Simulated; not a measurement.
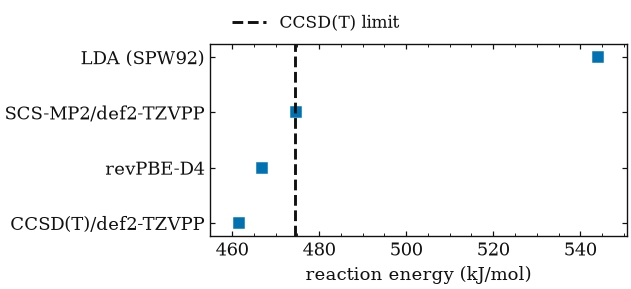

Electronic reaction energy of C₂H₉FSi₂ (C[SiH2][SiH](C)F) → CH₇FSi₂ (C[SiH](F)[SiH3]) + CH₂ ([CH2]) [triplet] (SMILES in brackets) at several levels (functionals in def2-TZVPP unless a basis is named), isolated molecules at PBE0-D4 triple-zeta geometries, minima by their frequencies, no zero-point or thermal terms. The line is frozen-core CCSD(T) at the basis limit (MP2 extrapolated from triple and quadruple zeta, plus CCSD(T) less MP2 in a smaller set). The distance of SCS-MP2/def2-TZVPP and CCSD(T)/def2-TZVPP to the limit includes basis error. The limit lies 12.8 kJ/mol from CCSD(T)/def2-TZVPP, so the line itself is uncertain by a part of that.

**What do zero-point energy and temperature add?**

Zero-point change −31.6 kJ/mol; at 298.15 K and 1 bar the CCSD(T) limit plus thermal terms gives an enthalpy of reaction of 448.5 and a free energy of 402.0 kJ/mol (harmonic PBE0-D4 modes, ideal gas).

**Give the values.**

| level | kJ/mol | less CCSD(T) limit |
| --- | --- | --- |
| LDA (SPW92) | 544.2 | 69.8 |
| SCS-MP2/def2-TZVPP | 474.8 | 0.4 |
| revPBE-D4 | 466.9 | −7.5 |
| CCSD(T)/def2-TZVPP | 461.5 | −12.8 |
| CCSD(T) limit | 474.4 | 0.0 |

Caveats: one conformer of each flexible molecule; other spin states of the triplet species weren't compared here.
